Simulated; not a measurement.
**Os: what a guessed cell relaxes into**

Aim: relax a trial structure of Os and see where it ends.

Method: DFT PBE, scalar-relativistic, plane waves, PAW.

**1. Starting point**

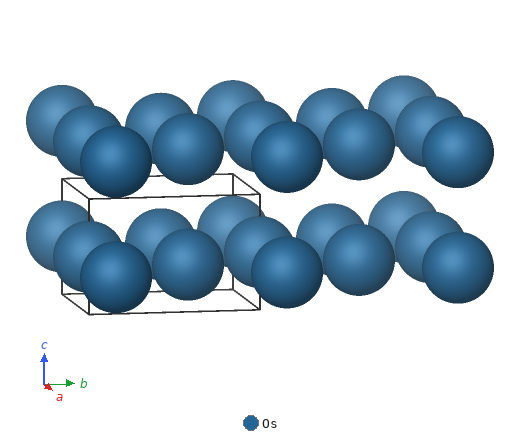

The starting structure, seen slightly off an axis (osmium blue). 2×2×2 cells are drawn. Atoms on the faces are drawn again on the opposite ones. The cell drawn here is the conventional one.

Structure file:

```
CELL_PARAMETERS angstrom
1.55685 -1.89176 0.00000
1.55685 1.89176 0.00000
0.00000 0.00000 2.53723
ATOMIC_POSITIONS crystal
Os 0.00000 0.00000 0.50000
```

The cell is invented: random cell by space group and Wyckoff sites (Cmmm, No. 65). The dimensions are guesses.

**2. The guess as it stands, on a coarse mesh**

input.yaml reads:

```yaml
crystal:
  lattice:
    - [1.55685453, -1.89176275, 0.0]
    - [1.55685453, 1.89176275, 0.0]
    - [0.0, 0.0, 2.53723298]
  atoms:
    - { symbol: Os, position: [0.0, 0.0, 0.5] }
basis:
  ecutwfc: 420
kpoints:
  mp_grid: { grid: [8, 8, 6] }
hamiltonian:
  xc: pbe
scf:
  occupations: { method: gaussian, width: 0.1 }
  lower_state_search: "off"
output:
  forces: true
  stress: true
  eigenvalues: true
```

Run with:

```bash
> dft run input.yaml --threads 1 --pin off --max-ram 2560MiB --backend cpu --events-out ev --progress --plain --runs-dir out
```

What it wrote (excerpt; [...] marks lines left out):

```text
Warning: RAYON_NUM_THREADS=1 ignored (pool sized by the plan → 1); use --threads N
[...]
Pseudopotentials: kind: paw
Pseudopotential: Os, paw, valence charge 16, recommended cutoff 420 eV (normal), Os.paw
Functional definition: PBE
[...]
Crystal: 1 atoms, lattice volume = 14.945 Å³
Basis set: ecut = 420 eV, 283 PW (Γ), exchange–correlation on 36×36×36 points (8 copies of the dense FFT grid, shifted against one another)
Bands: 12, of which v1, the nominal top of the filled ones, is band 8 counted from 1 (7 counted from 0)
Symmetry: 8 space group operations
Space group: Cmmm (ITA 65), of the structure as read, at distance tolerance 2.5e-5 Å
k-points: 84 of 384
[...]
SCF iter   1: F=—  HF=-11382.890439 eV  |F-HF|=—  |Δ(HF+E_count)|=         —  Δρ=1.09e-2  dr2=6.78e-3  ethr=1.77e-3  ⟨swp⟩=5.0  Hψ=5122  notcnv=0
[...]
SCF iter   6: F=-11382.888428 eV  HF=-11382.888428 eV  |F-HF|=8.86e-9  |Δ(HF+E_count)|=   4.52e-8  Δρ=1.35e-5  dr2=1.71e-8  ethr=6.25e-10  ⟨swp⟩=5.0  Hψ=3766  notcnv=0
[...]
SCF converged after 6 iterations
Free energy (F): -11382.888428 eV
[...]
E sigma→0 (E₀):  -11382.886465 eV
Entropy (-TS):   -0.003925 eV (-3.925 meV/atom)
Fermi energy:    24.321384 eV
[...]
--- Forces (eV/Å), atoms counted from 1 ---
  atom   1  Os    -0.00000000     0.00000000     0.00000000
[...]
--- Stress (GPa, compression-positive) ---
       24.200941       0.000000      -0.000000
        0.000000      41.785603       0.000000
       -0.000000       0.000000      41.782187
  P = ⅓ Tr σ = 35.9229 GPa (359.229 kbar)
--- Band table (eV; the first three rows and the last of 84) ---
  k-point 0: bands = ["-62.3332", "-21.2520", "-21.1899", "-21.0324", "13.8135", "17.4487", "17.7309", "26.0013", "26.5356", "26.9947", "38.8120", "39.0453"]
[...]
```

It took 1.9 s on 1 thread of Arm Neoverse N1, shared host; peak memory 0.26 GiB.

From the probe: pressure 35.9 GPa, largest force 0.00 eV/Å, gap on this mesh none (metal). A cheap, loose relaxation comes first.

**3. Rough relaxation on the coarse mesh**

input.yaml: that of step 2 with these lines changed.

```diff
@@ -20 +20,6 @@
   eigenvalues: true
+relax:
+  adjacent_minimum: "off"
+  f_tol: 0.04
+  max_steps: 70
+  cell: { stress_tol: 0.4 }
```

Run with:

```bash
> dft run input.yaml --threads 1 --pin off --max-ram 2560MiB --backend cpu --events-out ev --progress --plain --runs-dir out
```

What it wrote:

```text
Warning: RAYON_NUM_THREADS=1 ignored (pool sized by the plan → 1); use --threads N
Engine: dft, aarch64-unknown-linux-gnu
Pseudopotentials: kind: paw
Pseudopotential: Os, paw, valence charge 16, recommended cutoff 420 eV (normal), Os.paw
Functional definition: PBE
  parameter kappa = 0.804
  parameter beta = 0.06672455060314922
  exchange = pbe_x(kappa = kappa, mu = beta*pi^2/3)
  correlation = pbe_c(beta = beta)
Crystal: 1 atoms, lattice volume = 14.945 Å³
Basis set: ecut = 420 eV, 283 PW (Γ), exchange–correlation on 36×36×36 points (8 copies of the dense FFT grid, shifted against one another)
Bands: 12, of which v1, the nominal top of the filled ones, is band 8 counted from 1 (7 counted from 0)
Symmetry: 8 space group operations
Space group: Cmmm (ITA 65), of the structure as read, at distance tolerance 2.5e-5 Å
k-points: 84 of 384
Non-local potential: Os, projectors of the file, l = 0: 3, l = 1: 2, l = 2: 2, l = 3: 1
PAW form: soft (Blöchl's): semilocal exchange-correlation on the pseudo side does not see the compensation charge
PAW one-centre angular grid: Os, 590 points (default); XC on 64 Gauss nodes
Initial density: superposition of atomic densities (neutral atoms: chi_scale 0, normalization atom), corrected by the library's trained network
Initial wavefunctions: pseudopotential atomic-orbital guess
Functional: x = pbe(κ = 0.804, μ = 0.2195149727645171), c = pbe(β = 0.06672455060314922)
SCF iter   1: F=—  HF=-11382.890439 eV  |F-HF|=—  |Δ(HF+E_count)|=         —  Δρ=1.09e-2  dr2=6.78e-3  ethr=1.77e-3  ⟨swp⟩=5.0  Hψ=5122  notcnv=0
preconditioner: auto → none  [metal: Δε(μ)=0.039 eV  Ē_g=11.483 eV  σ=0.100 eV  W_gap=0.22  n_scr=6 (ndim 8)  ℏωp=27.2 eV  f_vac=0.000  D(μ)=0.72/eV (n_scr^D=6)  sad-step TF]
SCF iter   2: F=—  HF=-11382.888997 eV  |F-HF|=—  |Δ(HF+E_count)|=   1.44e-3  Δρ=6.35e-3  dr2=2.59e-3  ethr=4.24e-5  ⟨swp⟩=1.0  Hψ=1680  notcnv=0
SCF iter   3: F=—  HF=-11382.888451 eV  |F-HF|=—  |Δ(HF+E_count)|=   5.46e-4  Δρ=5.22e-4  dr2=2.82e-5  ethr=1.62e-5  ⟨swp⟩=2.2  Hψ=1369  notcnv=0
SCF iter   4: F=—  HF=-11382.888428 eV  |F-HF|=—  |Δ(HF+E_count)|=   2.28e-5  Δρ=1.74e-4  dr2=2.67e-6  ethr=1.76e-7  ⟨swp⟩=2.0  Hψ=1471  notcnv=0
SCF iter   5: F=—  HF=-11382.888428 eV  |F-HF|=—  |Δ(HF+E_count)|=   4.68e-7  Δρ=5.62e-5  dr2=2.64e-7  ethr=1.67e-8  ⟨swp⟩=2.4  Hψ=1417  notcnv=0
SCF iter   6: F=-11382.888428 eV  HF=-11382.888428 eV  |F-HF|=8.86e-9  |Δ(HF+E_count)|=   4.52e-8  Δρ=1.35e-5  dr2=1.71e-8  ethr=6.25e-10  ⟨swp⟩=5.0  Hψ=3766  notcnv=0
SCF 1 converged in 6 iterations: F = -11382.888428 eV  dr2 = 1.71e-8
relax step   1: F+E_penalty+E_count = -11382.88842751 eV  Δ(F+E_penalty+E_count) = +0.000e0 eV  max|allowed force component| = 0.000e0 eV/Å  Δτ_max = 0.0000 Å  P = +35.923 GPa  Ω = 14.945 Å³  (6 SCF iters, dr2 threshold 1.00e-7 eV, accepted)
Crystal: 1 atoms, lattice volume = 16.697 Å³
Basis set: ecut = 420 eV, 331 PW (Γ), exchange–correlation on 36×36×36 points (8 copies of the dense FFT grid, shifted against one another)
Initial density: handed on by an earlier stage of this run
Initial wavefunctions: those handed on with the density
iter 1 solved again at ethr=2.41e-5 eV; its pass at ethr=3.10e-3 eV (dr2=3.85e-3 eV) is discarded
SCF iter   1: F=—  HF=-11383.071364 eV  |F-HF|=—  |Δ(HF+E_count)|=         —  Δρ=5.54e-3  dr2=3.72e-3  ethr=2.41e-5  ⟨swp⟩=1.9  Hψ=7398  notcnv=0
preconditioner: auto → none  [metal: Δε(μ)=0.047 eV  Ē_g=10.359 eV  σ=0.100 eV  W_gap=0.26  n_scr=6 (ndim 8)  ℏωp=25.7 eV  f_vac=0.000  D(μ)=0.56/eV (n_scr^D=2)]
SCF iter   2: F=—  HF=-11383.070920 eV  |F-HF|=—  |Δ(HF+E_count)|=   4.44e-4  Δρ=2.30e-3  dr2=3.77e-4  ethr=2.33e-5  ⟨swp⟩=2.3  Hψ=1377  notcnv=0
SCF iter   3: F=—  HF=-11383.071026 eV  |F-HF|=—  |Δ(HF+E_count)|=   1.07e-4  Δρ=7.46e-4  dr2=4.81e-5  ethr=2.36e-6  ⟨swp⟩=1.8  Hψ=1365  notcnv=0
SCF iter   4: F=—  HF=-11383.071028 eV  |F-HF|=—  |Δ(HF+E_count)|=   1.60e-6  Δρ=6.84e-5  dr2=3.25e-7  ethr=3.01e-7  ⟨swp⟩=2.1  Hψ=1319  notcnv=0
SCF iter   5: F=-11383.071028 eV  HF=-11383.071028 eV  |F-HF|=5.90e-9  |Δ(HF+E_count)|=   1.45e-7  Δρ=1.85e-5  dr2=1.64e-8  ethr=6.25e-10  ⟨swp⟩=5.0  Hψ=4453  notcnv=0
SCF 2 converged in 5 iterations: F = -11383.071028 eV  dr2 = 1.64e-8
relax step   2: F+E_penalty+E_count = -11383.07102793 eV  Δ(F+E_penalty+E_count) = -1.826e-1 eV  max|allowed force component| = 0.000e0 eV/Å  Δτ_max = 0.0000 Å  P = -2.859 GPa  Ω = 16.697 Å³  energy of the carried Pulay correction = -8.774e-4 eV  (5 SCF iters, dr2 threshold 1.00e-7 eV, accepted)
Crystal: 1 atoms, lattice volume = 16.486 Å³
Basis set: ecut = 420 eV, 327 PW (Γ), exchange–correlation on 36×36×36 points (8 copies of the dense FFT grid, shifted against one another)
iter 1 solved again at ethr=2.43e-5 eV; its pass at ethr=3.10e-3 eV (dr2=3.89e-3 eV) is discarded
SCF iter   1: F=—  HF=-11383.116906 eV  |F-HF|=—  |Δ(HF+E_count)|=         —  Δρ=6.00e-3  dr2=3.91e-3  ethr=2.43e-5  ⟨swp⟩=1.8  Hψ=7425  notcnv=0
preconditioner: auto → none  [metal: Δε(μ)=0.018 eV  Ē_g=10.471 eV  σ=0.100 eV  W_gap=0.10  n_scr=6 (ndim 8)  ℏωp=25.9 eV  f_vac=0.000  D(μ)=1.03/eV (n_scr^D=8)]
SCF iter   2: F=—  HF=-11383.115994 eV  |F-HF|=—  |Δ(HF+E_count)|=   9.12e-4  Δρ=2.60e-3  dr2=3.81e-4  ethr=2.43e-5  ⟨swp⟩=2.4  Hψ=1421  notcnv=0
SCF iter   3: F=—  HF=-11383.116008 eV  |F-HF|=—  |Δ(HF+E_count)|=   1.41e-5  Δρ=7.97e-4  dr2=3.87e-5  ethr=2.38e-6  ⟨swp⟩=1.1  Hψ=1027  notcnv=0
SCF iter   4: F=—  HF=-11383.115999 eV  |F-HF|=—  |Δ(HF+E_count)|=   9.10e-6  Δρ=1.28e-4  dr2=1.22e-6  ethr=2.42e-7  ⟨swp⟩=2.3  Hψ=1394  notcnv=0
SCF iter   5: F=-11383.115999 eV  HF=-11383.115999 eV  |F-HF|=4.43e-9  |Δ(HF+E_count)|=   1.74e-9  Δρ=2.27e-5  dr2=1.93e-8  ethr=6.25e-10  ⟨swp⟩=5.2  Hψ=4832  notcnv=0
SCF 3 converged in 5 iterations: F = -11383.115999 eV  dr2 = 1.93e-8
relax step   3: F+E_penalty+E_count = -11383.11599904 eV  Δ(F+E_penalty+E_count) = -4.497e-2 eV  max|allowed force component| = 0.000e0 eV/Å  Δτ_max = 0.0000 Å  P = -1.400 GPa  Ω = 16.486 Å³  energy of the carried Pulay correction = -7.910e-4 eV  (5 SCF iters, dr2 threshold 1.00e-7 eV, accepted)
[... from here on, the SCF cycles and remarks between the steps are left out ...]
relax step   4: F+E_penalty+E_count = -11383.15866538 eV  Δ(F+E_penalty+E_count) = -4.267e-2 eV  max|allowed force component| = 0.000e0 eV/Å  Δτ_max = 0.0000 Å  P = +1.037 GPa  Ω = 16.183 Å³  energy of the carried Pulay correction = -6.643e-4 eV  (5 SCF iters, dr2 threshold 1.00e-7 eV, accepted)
relax step   5: F+E_penalty+E_count = -11383.24472892 eV  Δ(F+E_penalty+E_count) = -8.606e-2 eV  max|allowed force component| = 0.000e0 eV/Å  Δτ_max = 0.0000 Å  P = +2.248 GPa  Ω = 15.861 Å³  energy of the carried Pulay correction = -5.342e-4 eV  (5 SCF iters, dr2 threshold 1.00e-7 eV, accepted)
relax step   6: F+E_penalty+E_count = -11383.28596318 eV  Δ(F+E_penalty+E_count) = -4.123e-2 eV  max|allowed force component| = 0.000e0 eV/Å  Δτ_max = 0.0000 Å  P = +0.916 GPa  Ω = 15.650 Å³  energy of the carried Pulay correction = -4.636e-4 eV  (5 SCF iters, dr2 threshold 1.00e-7 eV, accepted)
relax step   7: F+E_penalty+E_count = -11383.29200098 eV  Δ(F+E_penalty+E_count) = -6.038e-3 eV  max|allowed force component| = 0.000e0 eV/Å  Δτ_max = 0.0000 Å  P = +0.692 GPa  Ω = 15.611 Å³  energy of the carried Pulay correction = -4.495e-4 eV  (4 SCF iters, dr2 threshold 1.00e-7 eV, accepted)
relax step   8: F+E_penalty+E_count = -11383.29293223 eV  Δ(F+E_penalty+E_count) = -9.312e-4 eV  max|allowed force component| = 0.000e0 eV/Å  Δτ_max = 0.0000 Å  P = -0.455 GPa  Ω = 15.689 Å³  energy of the carried Pulay correction = -4.840e-4 eV  (4 SCF iters, dr2 threshold 1.00e-7 eV, accepted)
relax step   9: F+E_penalty+E_count = -11383.29302524 eV  Δ(F+E_penalty+E_count) = -9.302e-5 eV  max|allowed force component| = 0.000e0 eV/Å  Δτ_max = 0.0000 Å  P = +0.006 GPa  Ω = 15.663 Å³  energy of the carried Pulay correction = -4.717e-4 eV  (3 SCF iters, dr2 threshold 1.00e-7 eV, accepted)
relax step  10: F+E_penalty+E_count = -11383.31018587 eV  Δ(F+E_penalty+E_count) = -1.716e-2 eV  max|allowed force component| = 0.000e0 eV/Å  Δτ_max = 0.0000 Å  P = +1.895 GPa  Ω = 15.663 Å³  stress off target by 5.02e0 GPa  SCF on the basis re-selected at this cell (its energy is not comparable with the rows above)  (6 SCF iters)
relax step  11: F+E_penalty+E_count = -11383.31391636 eV  Δ(F+E_penalty+E_count) = -3.730e-3 eV  max|allowed force component| = 0.000e0 eV/Å  Δτ_max = 0.0000 Å  P = +0.097 GPa  Ω = 15.745 Å³  energy of the carried Pulay correction = -4.069e-5 eV  (4 SCF iters, dr2 threshold 1.00e-7 eV, accepted)
relax step  12: F+E_penalty+E_count = -11383.31413935 eV  Δ(F+E_penalty+E_count) = -2.230e-4 eV  max|allowed force component| = 0.000e0 eV/Å  Δτ_max = 0.0000 Å  P = +0.004 GPa  Ω = 15.749 Å³  energy of the carried Pulay correction = -4.371e-5 eV  (4 SCF iters, dr2 threshold 1.00e-7 eV, accepted)
iter 1 solved again at ethr=8.50e-9 eV; its pass at ethr=3.10e-3 eV (dr2=1.36e-6 eV) is discarded
SCF iter   1: F=—  HF=-11383.314172 eV  |F-HF|=—  |Δ(HF+E_count)|=         —  Δρ=1.92e-4  dr2=1.60e-7  ethr=8.50e-9  ⟨swp⟩=3.2  Hψ=8148  notcnv=0
preconditioner: auto → none  [metal: Δε(μ)=0.019 eV  Ē_g=10.798 eV  σ=0.100 eV  W_gap=0.11  n_scr=8 (ndim 8)  ℏωp=26.5 eV  f_vac=0.000  D(μ)=1.70/eV (n_scr^D=20)]
SCF iter   2: F=—  HF=-11383.314166 eV  |F-HF|=—  |Δ(HF+E_count)|=   5.68e-6  Δρ=9.53e-5  dr2=3.66e-8  ethr=1.00e-9  ⟨swp⟩=1.0  Hψ=1008  notcnv=0
SCF iter   3: F=—  HF=-11383.314170 eV  |F-HF|=—  |Δ(HF+E_count)|=   3.24e-6  Δρ=6.03e-6  dr2=8.93e-10  ethr=2.29e-10  ⟨swp⟩=1.0  Hψ=1008  notcnv=0
SCF iter   4: F=-11383.314170 eV  HF=-11383.314170 eV  |F-HF|=5.82e-11  |Δ(HF+E_count)|=   1.03e-8  Δρ=5.53e-7  dr2=9.05e-12  ethr=4.00e-12  ⟨swp⟩=4.0  Hψ=3023  notcnv=0
SCF 13 converged in 4 iterations: F = -11383.314170 eV  dr2 = 9.05e-12
relax step  13: F+E_penalty+E_count = -11383.31416973 eV  Δ(F+E_penalty+E_count) = -3.038e-5 eV  max|allowed force component| = 0.000e0 eV/Å  Δτ_max = 0.0000 Å  P = -0.004 GPa  Ω = 15.749 Å³  stress off target by 1.08e-1 GPa  SCF on the basis re-selected at this cell (its energy is not comparable with the rows above)  (4 SCF iters)
basis re-selected at this cell: Δ(F+E_penalty+E_count) = -3.038e-5 eV, ΔP = -0.008 GPa vs the last step (what re-selecting the basis moved, of the pressure what is left beyond the Pulay correction that the steps carried, after the strain that the cell walked since its last selection, with what the two solves' SCF thresholds leave and, on support functions, any second-order correction that the steps lacked; it is no measure of the basis error at this ecutwfc). This SCF's stress stands 1.08e-1 GPa from its target on what of the cell is left free (relax.cell.stress_tol is 4.00e-1 GPa) and its largest allowed force component is 0.00e0 eV/Å (relax.f_tol is 4.00e-2 eV/Å): within both
SCF converged after 4 iterations
Free energy (F): -11383.314170 eV
Harris-Foulkes:  -11383.314170 eV  (|F-HF|=5.82e-11)
Internal energy: -11383.305646 eV  (E = F + TS)
E sigma→0 (E₀):  -11383.309908 eV
Entropy (-TS):   -0.008524 eV (-8.524 meV/atom)
Fermi energy:    22.649450 eV
--- Per-component energies (eV) ---
  E_band       = -112.956251
  E_kinetic    = 562.695723
  E_local      = -945.758175  (includes V_loc(G=0)·N_el)
  E_nonlocal   = -1.362283
  E_hartree    = 382.154530
  E_xc         = -265.966157
  E_vxc        = -283.036083  (∫ρ·V_xc dr)
  E_paw        = -9011.998087  (= ΣΔE_a)
  E_vpaw       = -209.804398  (= ΣTr[D̂ρ^β])
  E_aug_tail   = -0.000071  (compensation charges beyond the density's cutoff)
  E_ewald      = -2103.071125
  E_smearing   = -0.008524  (= −TS)
  E_closure    = 0.000000  (closes the sum)
  Σ components = -11383.314170   (vs F -11383.314170, Δ=0.00e0)
--- Forces (eV/Å), atoms counted from 1 ---
  atom   1  Os    -0.00000000     0.00000000     0.00000000
  max |Σ_I F_I| component: 4.93e-32 eV/Å
--- Stress (GPa, compression-positive) ---
       -0.091099       0.000000       0.000000
        0.000000       0.107807      -0.000000
        0.000000      -0.000000      -0.028201
  P = ⅓ Tr σ = -0.0038 GPa (-0.038 kbar)
--- Band table (eV; the first three rows and the last of 84) ---
  k-point 0: bands = ["-63.6766", "-22.7067", "-22.6193", "-22.6180", "12.6870", "16.4394", "20.0454", "20.0722", "25.0589", "25.0634", "36.3586", "37.4629"]
  k-point 1: bands = ["-63.6579", "-22.9783", "-22.5970", "-22.5957", "13.5036", "17.3824", "20.2122", "20.2387", "24.1199", "24.1254", "34.1824", "36.8810"]
  k-point 2: bands = ["-63.6205", "-23.4983", "-22.5520", "-22.5507", "15.0630", "19.7974", "20.5655", "20.5915", "22.5929", "22.5996", "30.6685", "38.2700"]
  k-point 83: bands = ["-63.5242", "-23.5932", "-23.4277", "-22.7474", "15.9181", "17.1876", "20.6792", "25.9574", "26.9956", "27.9396", "28.1743", "37.1257"]
--- Relaxed structure (11 steps of the walk, 11 accepted, 2 SCFs on fresh bases) ---
  F+E_penalty+E_count = -11383.31416973 eV   max|allowed force component| = 0.000e0 eV/Å   (the final SCF, on the basis selected at the relaxed cell)
  cell:  # Å, volume = 15.7492 Å³
    - [1.3370741496012133, -2.3132419156641926, 1.1902897512496354e-17]
    - [1.3370741496012133, 2.3132419156641926, 1.1902897512496372e-17]
    - [1.9398359669651176e-17, 1.1704454091415175e-32, 2.545963117515688]
  atoms:
    - { symbol: Os, position: [0.0, 0.0, 0.5] }
```

It took 25 s on 1 thread of Arm Neoverse N1, shared host; peak memory 0.27 GiB.

Step by step:

| step | E - E(step 1) (eV/cell) | largest force component (eV/Å) | pressure (GPa) | volume (Å³) |
| --- | --- | --- | --- | --- |
| 1 | 0.0000 | 0.0000 | 35.92 | 14.95 |
| 2 | -0.1826 | 0.0000 | -2.86 | 16.70 |
| 3 | -0.2276 | 0.0000 | -1.40 | 16.49 |
| 4 | -0.2702 | 0.0000 | 1.04 | 16.18 |
| 5 | -0.3563 | 0.0000 | 2.25 | 15.86 |
| 6 | -0.3975 | 0.0000 | 0.92 | 15.65 |
| 7 | -0.4036 | 0.0000 | 0.69 | 15.61 |
| 8 | -0.4045 | 0.0000 | -0.46 | 15.69 |
| 9 | -0.4046 | 0.0000 | 0.01 | 15.66 |
| 10 | -0.4218 | 0.0000 | 1.90 | 15.66 |
| 11 | -0.4255 | 0.0000 | 0.10 | 15.74 |
| 12 | -0.4257 | 0.0000 | 0.00 | 15.75 |
| 13 | -0.4257 | 0.0000 | 0.00 | 15.75 |

Step 1 is the start. Steps 10, 13 each repeat the geometry before them on a plane-wave basis chosen anew, so the energy can jump there without any move.

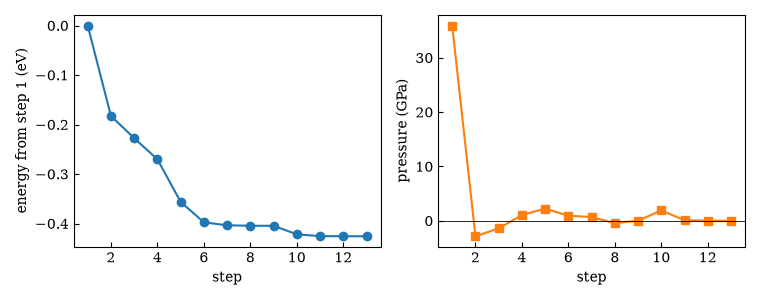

Energy and pressure along the relaxation.

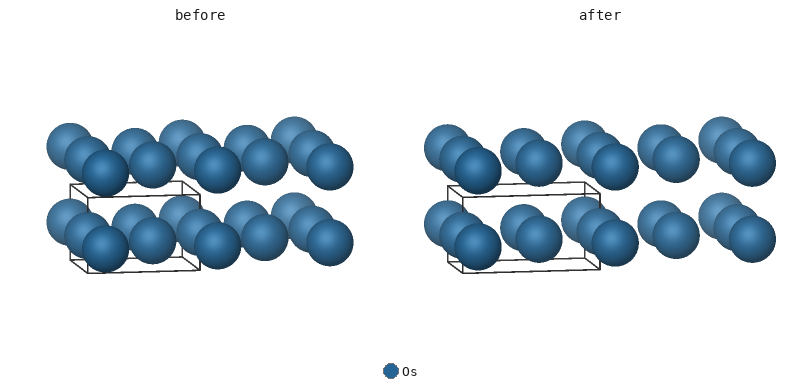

Before and after, at one scale.

Lengths and angles in the start's conventional setting:

|  | before | after | change |
| --- | --- | --- | --- |
| a (Å) | 3.114 | 2.674 | -14.1 % |
| b (Å) | 3.784 | 4.626 | +22.3 % |
| c (Å) | 2.537 | 2.546 | +0.3 % |
| volume (Å³/atom) | 14.95 | 15.75 | +5.4 % |
| shortest distance (Å) | 2.450 | 2.546 | +3.9 % |
| space group (0.01 Å) | Cmmm | P6/mmm | changed |

Forces and stress were held to the start's 8 operations: a distortion of lower symmetry was not tested.

**4. Spin check on a coarse mesh**

input.yaml reads:

```yaml
crystal:
  lattice:
    - [2.6730059819, 0.0, 0.0]
    - [-1.3365029909, 2.3148910848, 0.0]
    - [0.0, 0.0, 2.5459631175]
  atoms:
    - { symbol: Os, position: [0.0, 0.0, 0.5], spin: 1.0 }
basis:
  ecutwfc: 420
kpoints:
  mp_grid: { grid: [6, 6, 6] }
hamiltonian:
  xc: pbe
scf:
  occupations: { method: gaussian, width: 0.1 }
  lower_state_search: "off"
output:
  forces: true
  stress: true
  eigenvalues: true
  populations: true
magnetization:
  spin_polarized: true
```

Run with:

```bash
> dft run input.yaml --threads 1 --pin off --max-ram 2560MiB --backend cpu --events-out ev --progress --plain --runs-dir out
```

What it wrote (excerpt; [...] marks lines left out):

```text
[...]
SCF converged after 17 iterations
Magnetization: 0.0000 μB (8.0000 up, 8.0000 down)
Absolute magnetization: 0.0000 μB (∫|ρ↑−ρ↓|, with the PAW one-centre terms)
Spin contamination: 0.0000 ħ² per cell (⟨S²⟩ above its minimum at these occupations)
Per-site moments (μB) at R_I (Å): [(4.103754117609852e-6, 1.05020978596875)]
Free energy (F): -11383.258686 eV
[...]
E sigma→0 (E₀):  -11383.253569 eV
Entropy (-TS):   -0.010234 eV (-10.234 meV/atom)
Fermi energy:    22.443042 eV
[...]
--- Forces (eV/Å), atoms counted from 1 ---
  atom   1  Os    -0.00000000    -0.00000000     0.00000000
[...]
--- Stress (GPa, compression-positive) ---
        0.161340       0.000000       0.000000
        0.000000       0.161340       0.000000
        0.000000       0.000000       4.440315
  P = ⅓ Tr σ = 1.5877 GPa (15.877 kbar)
--- Band table (eV; the first three rows and the last of 56) ---
  k-point 0 ↑: bands = ["-63.7340", "-22.8200", "-22.6395", "-22.6395", "12.6838", "16.3763", "20.0910", "20.0910", "24.9911", "24.9911", "36.4110", "37.4687", "43.1538"]
[...]
--- Löwdin populations: 1 site ---
  site symbol       q [e]    m [muB]
     0     Os     15.8337     0.0000
  spilling = 0.010394 (of n_electrons = 16.000000)
```

Run time: 3 s. Hardware: 1 thread of Arm Neoverse N1, shared host; peak memory 0.24 GiB.

Site by site:

```csv
atom,Löwdin electrons
Os1,15.83
```

The Löwdin counts miss 0.17 of the 16 electrons, which the atomic orbitals do not span, so they are no charges.

The same cell is solved with trial moments on Os. The largest site moment that stays is 0.00 μB and the cell's total 0.00 μB. The workflow keeps spin only above 0.25 μB on a site, so the next run goes without spin.

(Part 1 of 2 ends here.)
